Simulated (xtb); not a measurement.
**Energy and gradient calculation of GaSiH3SO2**

System: GaSiH3SO2.
Method: GFN1-xTB (xtb 6.7.1).

The geometry comes from this level: GFN2-xTB.

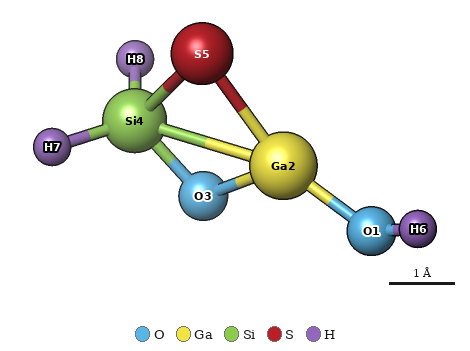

Figure 1. The input geometry (ball-and-stick view, seen at a tilt; atoms are numbered from 1 in the order of the input). Sticks mark near contacts. Bond lengths as drawn: Ga–O 1.73 to 1.92 Å, Ga–S 2.21 Å, Ga–Si 2.73 Å, H–O 0.96 Å, H–Si 1.46 Å, O–Si 1.60 Å and S–Si 2.26 Å.

**Key numbers**

- outcome: converged
- electrons treated: 28
- total energy: −18.074355 hartree
- dispersion energy: −0.002900 hartree
- basis functions: 44
- largest force: 1.361 eV/Å
- HOMO: −11.09 eV
- LUMO: −6.41 eV
- dipole moment: 2.62 D
- hardware: 1 thread of Intel Xeon @ 2.50GHz (Skylake/Cascade Lake), 16 GiB of memory available, shared host
- peak memory: 0.07 GiB

**The input (geom.xyz)**
```
8

O     -1.50951000     2.21425000    -0.43182000
Ga    -0.45010000     0.96922000     0.12273000
O     -0.29550000    -0.62140000    -0.94883000
Si     0.74529000    -1.47376000    -0.09026000
S      0.98813000     0.07614000     1.54120000
H     -1.72214000     3.07521000    -0.07725000
H      2.06574000    -1.60175000    -0.68940000
H      0.17810000    -2.63793000     0.57362000
```

**File .CHRG**
```
0
```

**File .UHF**
```
0
```

Command:
```bash
xtb --gfn1 --grad --parallel 1 -- geom.xyz | tee run.log
```

**What the program printed**
```
* xtb version 6.7.1
   ID    Z sym.   atoms
    1    8 O      1, 3
    2   31 Ga     2
    3   14 Si     4
    4   16 S      5
    5    1 H      6-8

           -------------------------------------------------
          |                Calculation Setup                |
           -------------------------------------------------

          program call               : xtb --gfn1 --grad --parallel 1 -- geom.xyz
          coordinate file            : geom.xyz
          omp threads                :                     1

########################################################################
[WARNING] Please study the warnings concerning your input carefully
-1- prog_main_parseArguments: The use of '--gfn1' is discouraged, please use '--gfn 1' next time
########################################################################

           -------------------------------------------------
          |                 G F N 1 - x T B                 |
           -------------------------------------------------

      * Hamiltonian:
        H0-scaling (s, p, d)           1.850000    2.250000    2.000000
        zeta-weighting                 0.000000
      * Dispersion:
        s8                             2.400000
        a1                             0.630000
        a2                             5.000000
        s9                             0.000000
      * Repulsion:
        kExp                           1.500000
        rExp                           1.000000
      * Coulomb:
        alpha                          2.000000
        third order                    atomic
        anisotropic                    false
      * Halogen bond correction:
        rad-scale                      1.300000
        damping                        0.440000

          ...................................................
          :                      SETUP                      :
          :.................................................:
          :  # basis functions                  44          :
          :  # atomic orbitals                  41          :
          :  # shells                           19          :
          :  # electrons                        28          :
          :  # halogen bonds                     0          :
          :  max. iterations                   250          :
          :  Hamiltonian                  GFN1-xTB          :
          :  restarted?                      false          :
          :  GBSA solvation                  false          :
          :  PC potential                    false          :
          :  electronic temp.          300.0000000     K    :
          :  accuracy                    1.0000000          :
          :  -> integral cutoff          0.2500000E+02      :
          :  -> integral neglect         0.1000000E-07      :
          :  -> SCF convergence          0.1000000E-05 Eh   :
          :  -> wf. convergence          0.2000000E-04 e    :
          :  Broyden damping             0.4000000          :
          :  net charge                          0          :
          :  unpaired electrons                  0          :
          ...................................................

 iter      E             dE          RMSdq      gap      omega  full diag
   1    -18.1332206 -0.181332E+02  0.688E+00    4.68       0.0  T
   2    -18.1537978 -0.205772E-01  0.397E+00    4.87       1.0  T
   3    -18.1433485  0.104493E-01  0.119E+00    4.35       1.0  T
   4    -18.1563008 -0.129524E-01  0.382E-01    4.75       1.0  T
   5    -18.1571341 -0.833329E-03  0.953E-02    4.67       1.0  T
   6    -18.1571660 -0.318631E-04  0.227E-02    4.68       1.6  T
   7    -18.1571685 -0.245658E-05  0.745E-03    4.68       4.7  T
   8    -18.1571687 -0.212788E-06  0.269E-03    4.68      13.1  T
   9    -18.1571688 -0.812781E-07  0.101E-03    4.68      35.0  T
  10    -18.1571688 -0.165569E-08  0.855E-04    4.68      41.4  T
  11    -18.1571688 -0.936400E-08  0.158E-05    4.68    2241.5  T
  12    -18.1571688  0.788702E-12  0.113E-05    4.68    3133.6  T

   *** convergence criteria satisfied after 12 iterations ***

         #    Occupation            Energy/Eh            Energy/eV
      -------------------------------------------------------------
         1        2.0000           -0.8299998             -22.5854
       ...           ...                  ...                  ...
         8        2.0000           -0.5107633             -13.8986
         9        2.0000           -0.4992098             -13.5842
        10        2.0000           -0.4860940             -13.2273
        11        2.0000           -0.4435176             -12.0687
        12        2.0000           -0.4368226             -11.8865
        13        2.0000           -0.4116093             -11.2005
        14        2.0000           -0.4074635             -11.0876 (HOMO)
        15                         -0.2354539              -6.4070 (LUMO)
        16                         -0.1810630              -4.9270
        17                         -0.1375867              -3.7439
        18                         -0.1140119              -3.1024
        19                         -0.1070900              -2.9141
       ...                                ...                  ...
        41                          1.5222565              41.4227
      -------------------------------------------------------------
                  HL-Gap            0.1720096 Eh            4.6806 eV
             Fermi-level           -0.3214587 Eh           -8.7473 eV

 SCC (total)                   0 d,  0 h,  0 min,  0.015 sec
 SCC setup                      ...        0 min,  0.000 sec (  0.596%)
 Dispersion                     ...        0 min,  0.000 sec (  0.314%)
 classical contributions        ...        0 min,  0.000 sec (  0.151%)
 integral evaluation            ...        0 min,  0.003 sec ( 23.127%)
 iterations                     ...        0 min,  0.005 sec ( 34.055%)
 molecular gradient             ...        0 min,  0.006 sec ( 40.426%)
 printout                       ...        0 min,  0.000 sec (  1.216%)

         :::::::::::::::::::::::::::::::::::::::::::::::::::::
         ::                     SUMMARY                     ::
         :::::::::::::::::::::::::::::::::::::::::::::::::::::
         :: total energy             -18.074354617185 Eh    ::
         :: gradient norm              0.041387625727 Eh/a0 ::
         :: HOMO-LUMO gap              4.680619456968 eV    ::
         ::.................................................::
         :: SCC energy               -18.157168767000 Eh    ::
         :: -> electrostatic           0.096389790555 Eh    ::
         :: repulsion energy           0.085713751427 Eh    ::
         :: dispersion energy         -0.002899601613 Eh    ::
         :: halogen bond corr.         0.000000000000 Eh    ::
         :: add. restraining           0.000000000000 Eh    ::
         :: total charge               0.000000000000 e     ::
         :::::::::::::::::::::::::::::::::::::::::::::::::::::

           -------------------------------------------------
          |                Property Printout                |
           -------------------------------------------------

    * Orbital Energies and Occupations

         #    Occupation            Energy/Eh            Energy/eV
      -------------------------------------------------------------
         1        2.0000           -0.8299998             -22.5854
         2        2.0000           -0.7448143             -20.2674
         3        2.0000           -0.7151675             -19.4607
         4        2.0000           -0.6028415             -16.4042
         5        2.0000           -0.5747663             -15.6402
         6        2.0000           -0.5384470             -14.6519
         7        2.0000           -0.5120584             -13.9338
         8        2.0000           -0.5107633             -13.8986
         9        2.0000           -0.4992098             -13.5842
        10        2.0000           -0.4860940             -13.2273
        11        2.0000           -0.4435176             -12.0687
        12        2.0000           -0.4368226             -11.8865
        13        2.0000           -0.4116093             -11.2005
        14        2.0000           -0.4074635             -11.0876 (HOMO)
        15                         -0.2354539              -6.4070 (LUMO)
        16                         -0.1810630              -4.9270
        17                         -0.1375867              -3.7439
        18                         -0.1140119              -3.1024
        19                         -0.1070900              -2.9141
        20                         -0.0682735              -1.8578
        21                         -0.0678388              -1.8460
        22                         -0.0512618              -1.3949
        23                         -0.0410578              -1.1172
        24                         -0.0243697              -0.6631
        25                         -0.0164521              -0.4477
       ...                                ...                  ...
        41                          1.5222565              41.4227
      -------------------------------------------------------------
                  HL-Gap            0.1720096 Eh            4.6806 eV
             Fermi-level           -0.3214587 Eh           -8.7473 eV

  Mulliken/CM5 charges         n(s)   n(p)   n(d)
     1O    -0.58039 -0.79104   1.647  4.933  0.000
     2Ga    0.62692  0.70488   1.003  0.958  0.413
     3O    -0.48441 -0.51917   1.649  4.835  0.000
     4Si    0.41796  0.21896   1.126  1.556  0.899
     5S    -0.21022 -0.19900   1.890  4.332 -0.012
     6H     0.34943  0.52455   0.651  0.000  0.000
     7H    -0.05974  0.03027   1.060  0.000  0.000
     8H    -0.05955  0.03054   1.060  0.000  0.000

Wiberg/Mayer (AO) data.
largest (>0.10) Wiberg bond orders for each atom

 ---------------------------------------------------------------------------
     #   Z sym  total        # sym  WBO       # sym  WBO       # sym  WBO
 ---------------------------------------------------------------------------
     1   8 O    2.120 --     2 Ga   1.124     6 H    0.850     5 S    0.112
     2  31 Ga   3.325 --     5 S    1.243     1 O    1.124     3 O    0.671
                             4 Si   0.233
     3   8 O    2.376 --     4 Si   1.563     2 Ga   0.671
     4  14 Si   4.602 --     3 O    1.563     5 S    0.967     8 H    0.914
                             7 H    0.914     2 Ga   0.233
     5  16 S    2.462 --     2 Ga   1.243     4 Si   0.967     1 O    0.112
     6   1 H    0.881 --     1 O    0.850
     7   1 H    0.993 --     4 Si   0.914
     8   1 H    0.993 --     4 Si   0.914
 ---------------------------------------------------------------------------

Topologies differ in total number of bonds
Writing topology from bond orders to xtbtopo.mol

 dipole moment from electron density (au)
     X       Y       Z
  -0.0523   0.8475   0.5821  total (Debye):    2.617

           -------------------------------------------------
          | TOTAL ENERGY              -18.074354617185 Eh   |
          | GRADIENT NORM               0.041387625727 Eh/α |
          | HOMO-LUMO GAP               4.680619456968 eV   |
           -------------------------------------------------

------------------------------------------------------------------------
------------------------------------------------------------------------
 total:
 *  cpu-time:     0 d,  0 h,  0 min,  0.024 sec
 * ratio c/w:     1.000 speedup
 SCF:
 *  cpu-time:     0 d,  0 h,  0 min,  0.015 sec
 * ratio c/w:     1.000 speedup
```

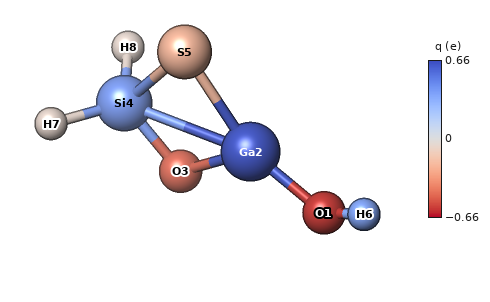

Figure 2. Mulliken charges, as the colour of each atom (ball-and-stick view, seen at a tilt; atoms are numbered from 1 in the order of the input). By element: O −0.58 to −0.48, Ga +0.63, Si +0.42, S −0.21 and H −0.06 to +0.35 e.
